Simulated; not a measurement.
**H₂ on a two-dimensional sheet of MgO of the honeycomb type: a line through an energy map**

One line of a two-coordinate grid on H₂ on a two-dimensional sheet of MgO of the honeycomb type (8 atoms of substrate and one adsorbate in a 2 × 2 cell): height of the H2 axis above the plane of Mg1 is varied, at distance H9-H10 = 0.650 Å.

Computed with an electronic-structure code (DFT PBE+D3(BJ), scalar-relativistic, plane waves, PAW, unless a step's input says otherwise).

17 further runs of the same task are left out: 17 set aside as unsound or not needed. Runs told in other sessions of the task aren't counted.

**1. The structure to begin with**

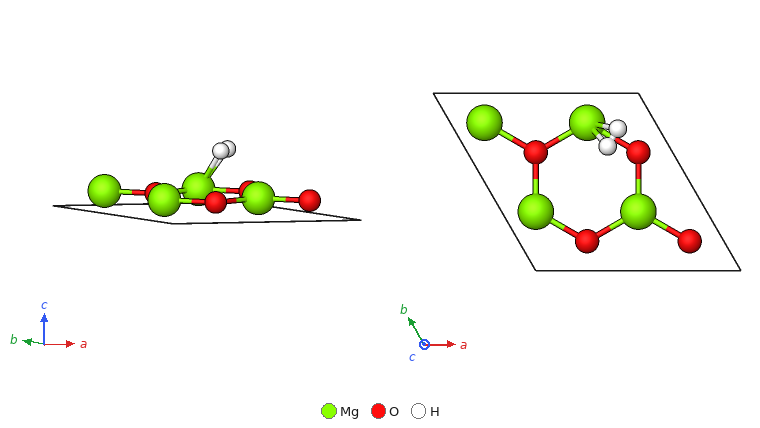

The starting structure, seen from the side (left, normal up) and from above (right) (magnesium green, oxygen red, hydrogen white; 1×1 surface cells, with atoms on the cell's edges repeated; the outline under the slab is one cell, and the vacuum is left out).

Coordinates:

```
Mg O H
1.0
     6.58903    0.00000    0.00000
    -3.29452    5.70627    0.00000
     0.00000    0.00000   18.00000
Mg O H
4 4 2
Direct
  0.16667 0.33333 0.22222
  0.16667 0.83333 0.22222
  0.66667 0.33333 0.22222
  0.66667 0.83333 0.22222
  0.33333 0.16667 0.22222
  0.33333 0.66667 0.22222
  0.83333 0.16667 0.22222
  0.83333 0.66667 0.22222
  0.79932 0.79932 0.30056
  0.70068 0.70068 0.30056
```

This is the geometry of the first run shown, built on a cell relaxed beforehand with the same method.

**2. What is varied**

Atoms count from 1 in the order of the input.

H2 lies flat over one site of a rigid substrate while its bond length and height are varied.

The axes are (1) distance H9-H10: 8 values from 0.650 to 2.650 Å; (2) height of the H2 axis above the plane of Mg1: 9 values from 0.45 to 3.60 Å.

Nothing else is relaxed. Points are written as (first, second).

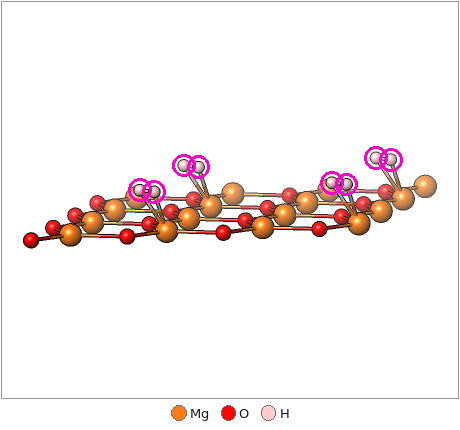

The geometry at (0.650 Å, 1.41 Å). Rings mark the moved atoms.

**3. Grid point (0.650 Å, 1.41 Å)**

The cell repeats along c, and a dipole correction in the vacuum removes the field between the copies.

input.yaml

```yaml
crystal:
  lattice:
    - [6.5890342344, 0.0, 0.0]
    - [-3.2945171172, 5.7062710334, 0.0]
    - [0.0, 0.0, 18.0]
  atoms:
    - { symbol: Mg, position: [0.1666666667, 0.3333333333, 0.2222222222] }
    - { symbol: Mg, position: [0.1666666667, 0.8333333333, 0.2222222222] }
    - { symbol: Mg, position: [0.6666666667, 0.3333333333, 0.2222222222] }
    - { symbol: Mg, position: [0.6666666667, 0.8333333333, 0.2222222222] }
    - { symbol: O, position: [0.3333333333, 0.1666666667, 0.2222222222] }
    - { symbol: O, position: [0.3333333333, 0.6666666667, 0.2222222222] }
    - { symbol: O, position: [0.8333333333, 0.1666666667, 0.2222222222] }
    - { symbol: O, position: [0.8333333333, 0.6666666667, 0.2222222222] }
    - { symbol: H, position: [0.7993248394, 0.799323912, 0.3005555556] }
    - { symbol: H, position: [0.7006751606, 0.700676088, 0.3005555556] }
basis:
  ecutwfc: 420
kpoints:
  mp_grid: { grid: [6, 6, 1] }
hamiltonian:
  xc: pbe
  pseudopotentials: { kind: paw, paw: { folder: soft_1 } }
  dispersion: d3bj
scf:
  occupations: { method: gaussian, width: 0.05 }
output:
  forces: true
  eigenvalues: true
efield:
  axis: 3
  dipole_correction: true
  ramp_width: 0.04
```

Launch:

```bash
dft run input.yaml --threads 1 --pin off --max-ram 3072MiB --backend cpu --events-out ev --progress --plain --runs-dir out
```

What it wrote, shortened:

```text
Warning: the atoms were moved onto the symmetric positions of the space group found under crystal.symmetry.tolerance 1.0e-5 (fractional; no operation is sought that the atoms, as they stand in a round, miss by more than twice it, and no atom is moved by as much as it), and the run uses [...]
Warning: RAYON_NUM_THREADS=1 ignored (pool sized by the plan → 1); use --threads N
[...]
Pseudopotentials: kind: paw
Pseudopotential: Mg, paw, valence charge 10, recommended cutoff 420 eV (normal), <dir>
Pseudopotential: O, paw, valence charge 6, recommended cutoff 420 eV (normal), <dir>
Pseudopotential: H, paw, valence charge 1, recommended cutoff 420 eV (normal), <dir>
Functional definition: PBE
[...]
Crystal: 10 atoms, lattice volume = 676.779 Å³
Basis set: ecut = 420 eV, 13093 PW (Γ), exchange–correlation on 90×90×250 points (8 copies of the dense FFT grid, shifted against one another)
Bands: 43, of which v1, the nominal top of the filled ones, is band 33 counted from 1 (32 counted from 0)
Symmetry: 2 space group operations
Space group: Cm (ITA 8), of the structure as read, at distance tolerance 8.8e-5 Å
k-points: 13 of 36 (time reversal used)
[...]
SCF iter   1: F=—  HF=-10017.232024 eV  |F-HF|=—  |Δ(HF+E_count)|=         —  Δρ=7.63e-2  dr2=4.62e1  ethr=3.10e-3  p=0.000 e·Å  D=3.63e-7 V/Å  ΔV_dip=-0.00 eV  dr2_dipole=1.04e-5  V_vac-E_F(+/−)=8.30/8.30 eV  ⟨swp⟩=11.2  Hψ=3032  notcnv=0  defer=10
[...]
SCF iter  11: F=-10003.361509 eV  HF=-10003.361509 eV  |F-HF|=4.49e-9  |Δ(HF+E_count)|=   2.02e-8  Δρ=8.30e-7  dr2=2.62e-9  ethr=1.52e-10  p=0.009 e·Å  D=2.35e-3 V/Å  ΔV_dip=-0.04 eV  dr2_dipole=3.44e-13  V_vac-E_F(+/−)=3.38/3.42 eV  ⟨swp⟩=6.2  Hψ=1932  notcnv=0
[...]
SCF converged after 11 iterations
Free energy (F): -10003.361509 eV
[...]
E sigma→0 (E₀):  -10003.361509 eV
Fermi energy:    -1.865128 eV
Dipole field:    D = 0.002354 V/Å  (p = 0.008804 e·Å, saw-weighted, corrected)
Work function:   Φ+ = 3.3781 eV   Φ− = 3.4203 eV
Levels:          The Fermi level and band energies are counted from a zero that moves with the ramp; work functions are not
[...]
--- Forces (eV/Å), atoms counted from 1 ---
  atom   1  Mg    -0.09421255     0.05439364    -0.05884188
  atom   2  Mg     0.26459467    -0.05756732    -0.24609810
  atom   3  Mg     0.18215209    -0.20036205    -0.24609810
  atom   4  Mg    -1.14262096     0.65969252    -1.50094955
  atom   5  O     -0.02485128     0.01434790     0.09221076
  atom   6  O     -0.01566148    -0.04442879    -0.04209085
  atom   7  O      0.03064572     0.03577764    -0.04209085
  atom   8  O      1.69392601    -0.97798864    -2.74776083
[...]
--- Band table (eV; the first three rows and the last of 13) ---
[...]
```

It took 12 s on 1 thread of AMD EPYC 9R45 (Zen 5), shared host; peak memory 0.8 GiB.

Read from this run: gap on the mesh 3.11 eV; ionisation potential 4.93 eV (top face), 4.98 eV (bottom face); electron affinity 1.82 eV (top face), 1.87 eV (bottom face); dipole along +c 0.009 e·Å per cell.

**4. Point (0.650 Å, 1.73 Å)**

Edit input.yaml of step 3 so:

```diff
@@ -14,4 +14,4 @@
     - { symbol: O, position: [0.8333333333, 0.6666666667, 0.2222222222] }
-    - { symbol: H, position: [0.7993248394, 0.799323912, 0.3005555556] }
-    - { symbol: H, position: [0.7006751606, 0.700676088, 0.3005555556] }
+    - { symbol: H, position: [0.7993248394, 0.799323912, 0.3183333333] }
+    - { symbol: H, position: [0.7006751606, 0.700676088, 0.3183333333] }
 basis:
```

Launch:

```bash
dft run input.yaml --threads 1 --pin off --max-ram 3072MiB --backend cpu --events-out ev --progress --plain --runs-dir out
```

What it wrote:

```text
Warning: the atoms were moved onto the symmetric positions of the space group found under crystal.symmetry.tolerance 1.0e-5 (fractional; no operation is sought that the atoms, as they stand in a round, miss by more than twice it, and no atom is moved by as much as it), and the run uses the moved positions. Before a round's move an operation carried an atom to 1.06e-5 Å from where it should land, the largest such distance. Atom 8 (counting from 0) moved farthest, by 5.29e-6 Å; the longest move in fractions of the cell, of whichever atom, is 0.06 of the tolerance, in 1 round. To run the atoms as typed, lower crystal.symmetry.tolerance until the operations that they miss are no longer found, or set crystal.symmetry.detect: false (a key that needs symmetry detection or time reversal refuses this as the deck is read). The positions used, in the order of the run's atom list: position: [0.1666666667, 0.3333333333, 0.2222222222]; position: [0.1666666667, 0.8333333333, 0.2222222222]; position: [0.6666666667, 0.3333333333, 0.2222222222]; position: [0.6666666667, 0.8333333333, 0.2222222222]; position: [0.3333333333, 0.1666666667, 0.2222222222]; position: [0.3333333333, 0.6666666667, 0.2222222222]; position: [0.8333333333, 0.1666666667, 0.2222222222]; position: [0.8333333333, 0.6666666667, 0.2222222222]; position: [0.7993243756999999, 0.7993243756999999, 0.3183333333]; position: [0.7006756243, 0.7006756243, 0.3183333333]; The lattice was moved too: crystal.lattice keeps the space group found at crystal.symmetry.tolerance 1.0e-5 only nearly: the operation that it misses by the most changes a squared length by the fraction 1.29e-12. The run uses the lattice that is a stretch of the typed one, with no rotation, onto the one that keeps every operation to a double's rounding (on a very oblique basis the stretch itself rounds by more); the deck's lattice vector that moved farthest moved by 2.13e-12 Å. To run the lattice as typed, set crystal.symmetry.detect: false, as for the atoms. crystal.lattice made exact, in Å and degrees: [[6.589034234401841, 1.0627750091462136e-12, 0.0], [-3.2945171172, 5.706271033397875, 0.0], [0.0, 0.0, 18.0]]. Pasted over the deck's crystal.lattice, beside positions in fractional coordinates, it runs the same cell (given as lengths and angles, that cell in the form's own orientation, a rigid turn of the misfit's size from the one run here, for which a checkpoint.post_process_only pass over this run's state can be refused: where this run relaxes nothing, give such a pass this deck's own crystal.lattice, as typed; behind a relaxation, as crystal.lattice, the state's own cell, identity.cell in its checkpoint.json), and a matrix so pasted ends this notice, except on a very skew basis of the lattice, where the rounding of the pasted numbers themselves can read as a misfit: the cell is then moved again, and that move is told again. The lattice as run is in this notice's lattice.as_run_ang field (Run.prep()["deck_notices"] in Python, the deck_notice line of an events file, deck_notices of dft run --dry-run=json, or deck_notices in record.json in the deck's checkpoint.write directory).
Warning: RAYON_NUM_THREADS=1 ignored (pool sized by the plan → 1); use --threads N
Engine: dft, x86_64-unknown-linux-gnu
Pseudopotentials: kind: paw
Pseudopotential: Mg, paw, valence charge 10, recommended cutoff 420 eV (normal), <dir>
Pseudopotential: O, paw, valence charge 6, recommended cutoff 420 eV (normal), <dir>
Pseudopotential: H, paw, valence charge 1, recommended cutoff 420 eV (normal), <dir>
Functional definition: PBE
  parameter kappa = 0.804
  parameter beta = 0.06672455060314922
  exchange = pbe_x(kappa = kappa, mu = beta*pi^2/3)
  correlation = pbe_c(beta = beta)
Crystal: 10 atoms, lattice volume = 676.779 Å³
Basis set: ecut = 420 eV, 13093 PW (Γ), exchange–correlation on 90×90×250 points (8 copies of the dense FFT grid, shifted against one another)
Bands: 43, of which v1, the nominal top of the filled ones, is band 33 counted from 1 (32 counted from 0)
Symmetry: 2 space group operations
Space group: Cm (ITA 8), of the structure as read, at distance tolerance 8.8e-5 Å
k-points: 13 of 36 (time reversal used)
Non-local potential: Mg, projectors of the file, l = 0: 3, l = 1: 2, l = 2: 1
Non-local potential: O, projectors of the file, l = 0: 2, l = 1: 2, l = 2: 1
Non-local potential: H, projectors of the file, l = 0: 2, l = 1: 1
PAW form: soft (Blöchl's): semilocal exchange-correlation on the pseudo side does not see the compensation charge
PAW one-centre angular grid: Mg, 110 points (default); XC on 64 Gauss nodes
PAW one-centre angular grid: O, 110 points (default); XC on 64 Gauss nodes
PAW one-centre angular grid: H, 110 points (default); XC on 64 Gauss nodes
Initial density: superposition of atomic densities (neutral atoms: chi_scale 0, normalization atom)
Initial wavefunctions: pseudopotential atomic-orbital guess
Functional: x = pbe(κ = 0.804, μ = 0.2195149727645171), c = pbe(β = 0.06672455060314922)
SCF iter   1: F=—  HF=-10018.223934 eV  |F-HF|=—  |Δ(HF+E_count)|=         —  Δρ=7.61e-2  dr2=4.61e1  ethr=3.10e-3  p=-0.000 e·Å  D=-9.48e-7 V/Å  ΔV_dip=0.00 eV  dr2_dipole=1.40e-4  V_vac-E_F(+/−)=8.49/8.49 eV  ⟨swp⟩=10.8  Hψ=2985  notcnv=0  defer=9
efield: sawtooth ramp at fractional position 0.7503 (placed from the atoms, in the widest stretch of the axis that holds none; the zero of the levels goes with the place), width 0.0400; the density the first Hamiltonian is built on has a dipole p = -0.000 e·Å; the dipole correction subtracts the counter field D = -9.48e-7 V/Å, which shifts the + side's vacuum level by +0.00 eV against the − side's; the planar-averaged density in the ramp window peaks in size at 5.3e-6 e/Å³
preconditioner: auto → Resta (q_TF=auto, 1.851 Å⁻¹)  ε∞=1.4  [insulator: Δε(μ)=7.258 eV  Ē_g=11.930 eV  σ=0.050 eV  W_gap=1.00  n_scr=64 (ndim 8)  ℏωp=7.3 eV  f_vac=0.715  D(μ)=0.00/eV (n_scr^D=0)  ε∞_Penn≈1.4  vacuum switching on, ρ_ref=1.0e-2 e/Å³]
SCF iter   2: F=—  HF=-10007.193441 eV  |F-HF|=—  |Δ(HF+E_count)|=    1.10e1  Δρ=5.45e-2  dr2=1.14e1  ethr=3.10e-3  p=0.008 e·Å  D=2.17e-3 V/Å  ΔV_dip=-0.04 eV  dr2_dipole=7.18e-5  V_vac-E_F(+/−)=3.81/3.85 eV  ⟨swp⟩=4.7  Hψ=1343  notcnv=0  defer=55
SCF iter   3: F=—  HF=-10004.683331 eV  |F-HF|=—  |Δ(HF+E_count)|=    2.51e0  Δρ=1.19e-2  dr2=1.17e0  ethr=3.10e-3  p=0.015 e·Å  D=4.03e-3 V/Å  ΔV_dip=-0.07 eV  dr2_dipole=6.74e-5  V_vac-E_F(+/−)=4.69/4.76 eV  ⟨swp⟩=3.0  Hψ=1010  notcnv=0  defer=54
SCF iter   4: F=—  HF=-10004.448171 eV  |F-HF|=—  |Δ(HF+E_count)|=   2.35e-1  Δρ=4.82e-3  dr2=1.73e-1  ethr=1.77e-3  p=0.034 e·Å  D=8.98e-3 V/Å  ΔV_dip=-0.16 eV  dr2_dipole=7.07e-5  V_vac-E_F(+/−)=3.22/3.38 eV  ⟨swp⟩=4.8  Hψ=1045  notcnv=0  defer=35
SCF iter   5: F=—  HF=-10004.410102 eV  |F-HF|=—  |Δ(HF+E_count)|=   3.81e-2  Δρ=1.39e-3  dr2=1.41e-2  ethr=2.62e-4  p=0.024 e·Å  D=6.50e-3 V/Å  ΔV_dip=-0.12 eV  dr2_dipole=9.62e-8  V_vac-E_F(+/−)=3.44/3.55 eV  ⟨swp⟩=3.5  Hψ=830  notcnv=0  defer=35
SCF iter   6: F=—  HF=-10004.407826 eV  |F-HF|=—  |Δ(HF+E_count)|=   2.28e-3  Δρ=7.28e-4  dr2=3.19e-3  ethr=2.14e-5  p=0.025 e·Å  D=6.78e-3 V/Å  ΔV_dip=-0.12 eV  dr2_dipole=1.55e-7  V_vac-E_F(+/−)=3.47/3.59 eV  ⟨swp⟩=2.8  Hψ=907  notcnv=0  defer=36
SCF iter   7: F=—  HF=-10004.407199 eV  |F-HF|=—  |Δ(HF+E_count)|=   6.27e-4  Δρ=6.54e-5  dr2=3.12e-5  ethr=4.83e-6  p=0.025 e·Å  D=6.71e-3 V/Å  ΔV_dip=-0.12 eV  dr2_dipole=1.49e-7  V_vac-E_F(+/−)=3.50/3.62 eV  ⟨swp⟩=2.0  Hψ=743  notcnv=0  defer=36
SCF iter   8: F=—  HF=-10004.407057 eV  |F-HF|=—  |Δ(HF+E_count)|=   1.42e-4  Δρ=1.71e-5  dr2=1.34e-6  ethr=4.73e-8  p=0.025 e·Å  D=6.60e-3 V/Å  ΔV_dip=-0.12 eV  dr2_dipole=1.98e-8  V_vac-E_F(+/−)=3.50/3.62 eV  ⟨swp⟩=2.0  Hψ=754  notcnv=0  defer=36
SCF iter   9: F=—  HF=-10004.407059 eV  |F-HF|=—  |Δ(HF+E_count)|=   1.62e-6  Δρ=6.73e-6  dr2=2.60e-7  ethr=2.03e-9  p=0.025 e·Å  D=6.66e-3 V/Å  ΔV_dip=-0.12 eV  dr2_dipole=1.69e-9  V_vac-E_F(+/−)=3.50/3.62 eV  ⟨swp⟩=2.0  Hψ=742  notcnv=0  defer=36
SCF iter  10: F=-10004.407059 eV  HF=-10004.407059 eV  |F-HF|=1.48e-8  |Δ(HF+E_count)|=   6.17e-9  Δρ=2.65e-6  dr2=3.97e-8  ethr=1.52e-10  p=0.025 e·Å  D=6.65e-3 V/Å  ΔV_dip=-0.12 eV  dr2_dipole=3.22e-11  V_vac-E_F(+/−)=3.50/3.62 eV  ⟨swp⟩=18.9  Hψ=3300  notcnv=0
SCF 1 converged in 10 iterations: F = -10004.407059 eV  dr2 = 3.97e-8
SCF converged after 10 iterations
Free energy (F): -10004.407059 eV
Harris-Foulkes:  -10004.407059 eV  (|F-HF|=1.48e-8)
Internal energy: -10004.407059 eV  (E = F + TS)
E sigma→0 (E₀):  -10004.407059 eV
Fermi energy:    -2.032139 eV
Dipole field:    D = 0.006646 V/Å  (p = 0.024858 e·Å, saw-weighted, corrected)
Work function:   Φ+ = 3.4967 eV   Φ− = 3.6164 eV
Levels:          The Fermi level and band energies are counted from a zero that moves with the ramp; work functions are not
--- Per-component energies (eV) ---
  E_band       = -1926.653819
  E_kinetic    = 992.403366
  E_local      = -33639.270622  (includes V_loc(G=0)·N_el)
  E_nonlocal   = 990.587291
  E_hartree    = 15301.616115
  E_xc         = -415.281979
  E_vxc        = -531.317170  (∫ρ·V_xc dr)
  E_paw        = -1853.597172  (= ΣΔE_a)
  E_vpaw       = -342.650862  (= ΣTr[D̂ρ^β])
  E_aug_tail   = -0.000576  (compensation charges beyond the density's cutoff)
  E_efield     = 0.000083  (sawtooth field / dipole correction)
  E_vefield    = 0.356612  (∫n·V_field dr)
  E_ewald      = 8619.876852
  E_disp       = -0.740417  (pairwise vdW)
  E_smearing   = -0.000000  (= −TS)
  E_closure    = -0.000000  (closes the sum)
  Σ components = -10004.407059   (vs F -10004.407059, Δ=0.00e0)
--- Forces (eV/Å), atoms counted from 1 ---
  atom   1  Mg    -0.05922621     0.03419427    -0.06588675
  atom   2  Mg     0.10133042    -0.06760705    -0.18748191
  atom   3  Mg     0.10921463    -0.05395119    -0.18748191
  atom   4  Mg    -0.29530151     0.17049240    -0.42941071
  atom   5  O     -0.01930868     0.01114787     0.09231520
  atom   6  O      0.00949162    -0.02378529     0.01232918
  atom   7  O      0.02534448     0.00367266     0.01232918
  atom   8  O      0.72330753    -0.41760180    -1.33969246
  atom   9  H      2.11191522     4.34479613     1.04649972
  atom  10  H     -2.70674621    -4.00137029     1.04649972
  max |Σ_I F_I| component: 2.13e-5 eV/Å
--- Band table (eV; the first three rows and the last of 13) ---
  k-point 0: bands = ["-76.0596", "-76.0587", "-76.0434", "-76.0258", "-42.9548", "-42.9534", "-42.9383", "-42.9185", "-42.7724", "-42.7695", "-42.7651", "-42.7478", "-42.7416", "-42.7361", "-42.7253", "-42.7199", "-19.4014", "-18.9844", "-18.9402", "-18.9091", "-10.3436", "-6.4137", "-6.3459", "-6.2203", "-4.8061", "-4.6021", "-4.5801", "-4.5657", "-4.3589", "-4.3500", "-4.1673", "-4.1314", "-3.8142", "-0.3178", "0.9660", "1.5266", "2.2686", "2.5055", "2.6055", "3.2459", "3.4864", "3.6291", "3.6657"]
  k-point 1: bands = ["-76.0595", "-76.0588", "-76.0434", "-76.0258", "-42.9547", "-42.9535", "-42.9383", "-42.9185", "-42.7709", "-42.7686", "-42.7642", "-42.7489", "-42.7417", "-42.7365", "-42.7258", "-42.7211", "-19.3727", "-19.0036", "-18.9409", "-18.9219", "-10.3412", "-6.3266", "-6.2654", "-6.1436", "-4.7883", "-4.7082", "-4.6683", "-4.5652", "-4.5348", "-4.3684", "-4.1860", "-4.1565", "-3.8059", "-0.1470", "1.0511", "1.6522", "2.2006", "2.6524", "2.7249", "2.9371", "3.1117", "3.3842", "3.5041"]
  k-point 2: bands = ["-76.0594", "-76.0589", "-76.0434", "-76.0258", "-42.9545", "-42.9538", "-42.9383", "-42.9185", "-42.7674", "-42.7665", "-42.7618", "-42.7524", "-42.7422", "-42.7371", "-42.7271", "-42.7234", "-19.2937", "-19.0748", "-18.9426", "-18.9359", "-10.3362", "-6.1242", "-6.0527", "-5.9136", "-5.0213", "-4.9277", "-4.9207", "-4.6788", "-4.5267", "-4.4148", "-4.2765", "-4.1690", "-3.7954", "0.2747", "1.2641", "1.8169", "2.0770", "2.2952", "2.7332", "3.0047", "3.0849", "3.3250", "3.4057"]
  k-point 12: bands = ["-76.0596", "-76.0587", "-76.0434", "-76.0258", "-42.9548", "-42.9534", "-42.9383", "-42.9185", "-42.7698", "-42.7607", "-42.7598", "-42.7475", "-42.7464", "-42.7429", "-42.7299", "-42.7206", "-19.2157", "-19.1373", "-18.9867", "-18.9117", "-10.3288", "-6.0540", "-5.9398", "-5.5072", "-5.4504", "-5.0657", "-5.0517", "-4.5966", "-4.5204", "-4.4464", "-4.4281", "-4.1445", "-3.7464", "0.7583", "1.1900", "1.7803", "1.9773", "2.1037", "2.6887", "2.7207", "3.3232", "3.3341", "3.4033"]
```

It took 10 s on 1 thread of AMD EPYC 9R45 (Zen 5), shared host; peak memory 0.81 GiB.

This gives gap on the mesh 3.43 eV; ionisation potential 5.21 eV (top face), 5.33 eV (bottom face); electron affinity 1.78 eV (top face), 1.90 eV (bottom face); dipole along +c 0.025 e·Å per cell.

**5. Grid point (0.650 Å, 2.05 Å)**

Edit input.yaml of step 4 so:

```diff
@@ -14,4 +14,4 @@
     - { symbol: O, position: [0.8333333333, 0.6666666667, 0.2222222222] }
-    - { symbol: H, position: [0.7993248394, 0.799323912, 0.3183333333] }
-    - { symbol: H, position: [0.7006751606, 0.700676088, 0.3183333333] }
+    - { symbol: H, position: [0.7993248394, 0.799323912, 0.3361111111] }
+    - { symbol: H, position: [0.7006751606, 0.700676088, 0.3361111111] }
 basis:
```

Launch:

```bash
dft run input.yaml --threads 1 --pin off --max-ram 3072MiB --backend cpu --events-out ev --progress --plain --runs-dir out
```

What it wrote, shortened:

```text
Warning: the atoms were moved onto the symmetric positions of the space group found under crystal.symmetry.tolerance 1.0e-5 (fractional; no operation is sought that the atoms, as they stand in a round, miss by more than twice it, and no atom is moved by as much as it), and the run uses [...]
Warning: RAYON_NUM_THREADS=1 ignored (pool sized by the plan → 1); use --threads N
[...]
Pseudopotentials: kind: paw
Pseudopotential: Mg, paw, valence charge 10, recommended cutoff 420 eV (normal), <dir>
Pseudopotential: O, paw, valence charge 6, recommended cutoff 420 eV (normal), <dir>
Pseudopotential: H, paw, valence charge 1, recommended cutoff 420 eV (normal), <dir>
Functional definition: PBE
[...]
Crystal: 10 atoms, lattice volume = 676.779 Å³
Basis set: ecut = 420 eV, 13093 PW (Γ), exchange–correlation on 90×90×250 points (8 copies of the dense FFT grid, shifted against one another)
Bands: 43, of which v1, the nominal top of the filled ones, is band 33 counted from 1 (32 counted from 0)
Symmetry: 2 space group operations
[...]
SCF iter   9: F=-10004.857496 eV  HF=-10004.857496 eV  |F-HF|=7.96e-8  |Δ(HF+E_count)|=   1.16e-6  Δρ=3.46e-6  dr2=6.57e-8  ethr=1.52e-10  p=0.026 e·Å  D=7.08e-3 V/Å  ΔV_dip=-0.13 eV  dr2_dipole=1.72e-9  V_vac-E_F(+/−)=3.59/3.72 eV  ⟨swp⟩=17.6  Hψ=3825  notcnv=0
[...]
SCF converged after 9 iterations
Free energy (F): -10004.857496 eV
[...]
E sigma→0 (E₀):  -10004.857496 eV
Fermi energy:    -2.137603 eV
Dipole field:    D = 0.007045 V/Å  (p = 0.026349 e·Å, saw-weighted, corrected)
Work function:   Φ+ = 3.5924 eV   Φ− = 3.7192 eV
Levels:          The Fermi level and band energies are counted from a zero that moves with the ramp; work functions are not
[...]
--- Forces (eV/Å), atoms counted from 1 ---
  atom   1  Mg    -0.03588920     0.02072064    -0.05514845
  atom   2  Mg     0.02310133    -0.05710082    -0.12141955
  atom   3  Mg     0.06100143     0.00854407    -0.12141955
  atom   4  Mg    -0.05740335     0.03314184    -0.11167179
  atom   5  O     -0.01336520     0.00771640     0.07519122
  atom   6  O      0.01151155    -0.01306031     0.02725463
  atom   7  O      0.01706633    -0.00343914     0.02725463
  atom   8  O      0.29340298    -0.16939629    -0.60471946
[...]
--- Band table (eV; the first three rows and the last of 13) ---
[...]
```

Wall time 11 s (1 thread of AMD EPYC 9R45 (Zen 5), shared host); peak memory 0.81 GiB.

From the log: gap on the mesh 3.57 eV; ionisation potential 5.38 eV (top face), 5.51 eV (bottom face); electron affinity 1.81 eV (top face), 1.93 eV (bottom face); dipole along +c 0.026 e·Å per cell.

(Part 1 of 2 ends here.)
